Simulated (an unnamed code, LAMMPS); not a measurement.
# Glassy 45P2O5-55ZnO (mol %) (85 atoms), the geometry as built

Geometry: the geometry as built. Computed with the unnamed code: Kohn-Sham DFT, B3LYP, PAW (set soft_2), plane waves; cutoff 420 eV, Γ point, fermi-dirac smearing of 0.025 eV; density 3.07 g/cm³.

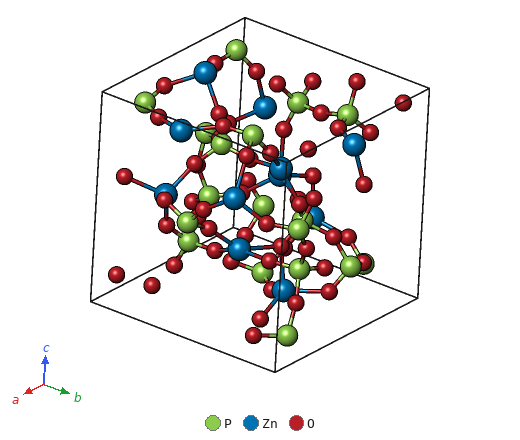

The structure (phosphorus green, zinc blue, oxygen red). Bonds to atoms that aren't drawn are left out.

Cell vectors (Å):

```
10.556 0.000 0.000
0.000 10.556 0.000
0.000 0.000 10.556
```

Positions (Å):

```
1 P 7.783 0.399 9.170
2 P 7.405 9.277 3.650
3 P 1.900 1.022 9.933
4 P 6.874 2.597 2.611
5 P 4.089 1.545 3.532
6 P 1.878 4.624 8.497
7 P 2.191 7.673 9.019
8 P 7.913 6.630 9.666
9 P 9.139 10.087 1.194
10 P 3.545 9.314 2.427
11 P 8.656 10.039 6.348
12 P 0.406 1.918 1.870
13 P 3.823 0.987 6.434
14 P 10.065 4.837 5.446
15 P 4.383 7.090 4.289
16 P 5.705 3.282 7.312
17 P 3.564 4.397 0.475
18 P 0.952 8.116 1.242
19 Zn 0.791 5.008 2.465
20 Zn 4.595 9.899 9.119
21 Zn 5.492 7.050 1.150
22 Zn 0.547 1.803 6.830
23 Zn 9.242 3.581 9.347
24 Zn 8.491 2.371 5.446
25 Zn 2.532 4.312 4.989
26 Zn 5.630 6.633 7.193
27 Zn 5.486 1.989 10.386
28 Zn 10.167 7.455 7.571
29 Zn 7.381 5.839 3.481
30 O 8.497 1.726 9.131
31 O 10.445 3.314 1.888
32 O 6.872 4.097 2.648
33 O 10.227 8.997 1.213
34 O 1.456 1.764 0.703
35 O 9.359 8.747 6.451
36 O 7.716 7.814 3.679
37 O 3.371 6.038 4.636
38 O 9.487 0.726 6.160
39 O 2.167 6.161 8.606
40 O 4.297 3.147 0.878
41 O 6.000 9.663 3.347
42 O 7.314 7.182 0.402
43 O 4.552 2.305 6.856
44 O 2.211 4.146 7.113
45 O 2.338 1.111 6.436
46 O 3.630 0.300 2.683
47 O 9.235 7.319 9.332
48 O 5.418 4.708 6.936
49 O 4.218 0.889 4.937
50 O 5.775 3.102 8.803
51 O 8.462 10.189 10.373
52 O 2.432 4.720 1.417
53 O 5.499 2.024 3.137
54 O 7.800 9.899 5.041
55 O 1.284 8.332 8.039
56 O 8.166 5.138 9.722
57 O 3.693 8.368 3.654
58 O 0.485 4.348 8.990
59 O 0.589 6.906 2.043
60 O 0.921 1.339 3.132
61 O 9.873 0.872 1.404
62 O 6.309 0.342 9.476
63 O 10.010 3.435 6.080
64 O 7.007 1.970 1.240
65 O 1.134 1.645 8.804
66 O 7.903 2.072 3.604
67 O 4.404 8.818 1.300
68 O 6.921 2.735 6.578
69 O 3.585 8.215 9.035
70 O 0.654 4.788 4.437
71 O 4.436 5.617 0.324
72 O 2.867 4.130 9.623
73 O 1.418 10.181 10.198
74 O 5.274 6.611 3.149
75 O 3.401 0.952 9.769
76 O 6.940 6.966 8.537
77 O 8.739 5.063 4.742
78 O 2.080 8.926 1.976
79 O 7.981 10.305 7.753
80 O 8.264 9.827 2.434
81 O 1.575 7.633 10.465
82 O 10.303 5.858 6.525
83 O 3.287 2.781 3.828
84 O 5.181 7.460 5.512
85 O 4.412 10.438 7.239
```

**Question.** What force acts on each atom, and what charge does it carry?

Columns: atom, q, fx, fy, fz (forces in eV/Å, q the Löwdin charge in e).

```
1 2.35 0.389 3.648 -0.977
2 2.31 -4.402 -2.913 -0.196
3 2.28 -1.816 -3.502 -0.602
4 2.30 2.526 0.766 -0.077
5 2.36 0.528 3.567 2.993
6 2.32 -0.567 -1.083 0.933
7 2.33 -0.132 1.211 -2.093
8 2.29 0.604 -0.318 -1.178
9 2.43 1.690 2.428 1.288
10 2.36 1.416 -3.101 -1.913
11 2.34 2.878 -1.662 -0.257
12 2.28 3.004 -0.212 2.112
13 2.34 -0.753 0.693 1.878
14 2.29 -1.652 2.008 0.913
15 2.32 1.239 -2.722 0.387
16 2.30 1.982 -0.145 1.004
17 2.30 -0.323 1.149 1.570
18 2.38 1.588 -1.983 0.384
19 1.57 0.606 -0.654 -0.778
20 1.57 -1.666 0.361 -0.351
21 1.55 -0.142 -0.766 -0.274
22 1.57 1.300 0.069 1.011
23 1.57 -0.107 1.066 0.043
24 1.55 -1.487 0.821 -0.782
25 1.58 0.344 0.266 0.453
26 1.56 0.732 -0.789 0.251
27 1.55 -0.441 1.679 0.198
28 1.57 -0.323 -0.634 0.791
29 1.56 -0.162 -0.462 0.388
30 -0.92 -0.409 -0.703 0.072
31 -0.94 -0.813 0.376 -0.675
32 -0.96 -0.493 0.999 -0.071
33 -0.72 -0.820 -0.102 -0.513
34 -0.80 0.422 1.855 0.827
35 -0.92 -0.432 0.701 -0.302
36 -0.94 0.852 0.067 0.138
37 -0.97 -0.832 0.237 -0.156
38 -0.98 0.159 0.749 -0.332
39 -0.79 0.654 0.954 -0.058
40 -0.96 0.189 -0.593 -0.325
41 -0.89 1.755 0.310 0.503
42 -1.01 -0.687 0.323 1.435
43 -0.81 -1.798 0.213 -0.774
44 -0.93 0.198 0.085 0.036
45 -0.95 -0.122 0.230 -0.324
46 -0.71 -0.709 -0.376 -0.628
47 -1.02 0.570 0.739 0.021
48 -0.99 -0.707 0.453 -0.589
49 -0.78 1.415 -1.894 -1.381
50 -0.99 0.140 -0.107 0.238
51 -0.72 0.537 -2.176 1.197
52 -1.02 -0.739 0.034 0.702
53 -0.76 -2.555 -1.558 0.626
54 -0.76 -0.331 1.578 0.925
55 -0.92 -0.104 -0.060 0.157
56 -1.00 0.195 -1.883 0.340
57 -0.76 -1.579 2.388 0.482
58 -0.95 -0.384 -0.007 -0.107
59 -0.91 -0.104 1.398 -0.486
60 -0.92 -0.179 0.315 -0.337
61 -0.76 -3.205 -1.999 -1.460
62 -0.94 0.099 -0.780 0.003
63 -1.03 0.165 -2.238 0.834
64 -0.98 -0.283 -0.106 -0.378
65 -0.99 -0.680 1.154 -1.111
66 -0.99 0.068 -0.586 0.282
67 -0.91 -0.141 1.012 0.327
68 -1.02 0.482 -0.175 -0.205
69 -0.94 0.642 -0.462 0.352
70 -1.02 1.849 -0.054 -1.231
71 -1.00 0.641 0.684 -0.470
72 -0.79 0.108 -0.960 -1.619
73 -1.00 -0.278 -0.404 0.118
74 -0.99 1.106 -0.221 -0.530
75 -1.00 2.222 0.531 0.191
76 -1.04 -1.637 0.532 -1.506
77 -1.00 -0.358 0.046 -0.689
78 -0.75 -1.063 1.192 0.751
79 -0.76 -1.468 -0.944 0.754
80 -0.73 1.963 1.298 -2.465
81 -0.74 -0.921 -0.132 1.494
82 -0.99 0.369 -0.137 -0.207
83 -0.88 -0.288 -0.821 -1.013
84 -0.96 0.170 0.703 0.681
85 -0.95 0.294 -0.465 -0.660
```

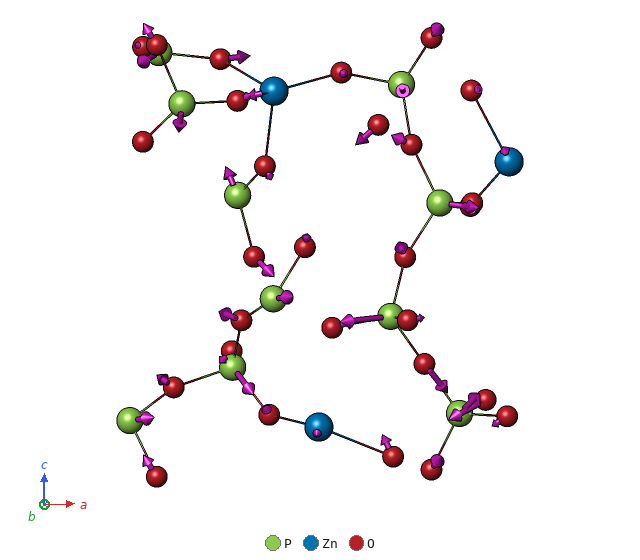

The forces as arrows, the longest 5.28 eV/Å. Drawn is a stretch of 9 Å of the 11 Å that the cell measures along a and a slice 5 Å thick, seen along the normal of the ac plane. Bonds to atoms that aren't drawn are left out.

The quench rate of 500 K/ps is many orders above laboratory rates, so the cell is likely richer in defects and strain than a real sample. The network of bonds at the start is that of the classical potential that made the cell, and needn't be the one that DFT or experiment would give. Only the Γ point is sampled, in a cell whose shortest periodic width is 11 Å. The Löwdin charges lack the electrons that the projection spills, 0.096 e an atom on average.

The r.m.s. force component is 1.17 eV/Å; the longest force, 5.28 eV/Å, acts on P2.

Run time: 4.2 min on 4 threads of Arm Neoverse V2, shared host (unnamed code, SCF and DOS, B3LYP, Zn11P18O56, 85 atoms, k-mesh 1×1×1, cutoff 420 eV).

[Logs are printed without paths, hosts, clocks, repeated set-up lines and the standing remarks that a program may print on its own settings, such as how far it seeks lower states.]

[Hosts, paths, dates, database ids (printed as entryN), source tags and the programs' standing remarks are cut or masked in the printed files.]
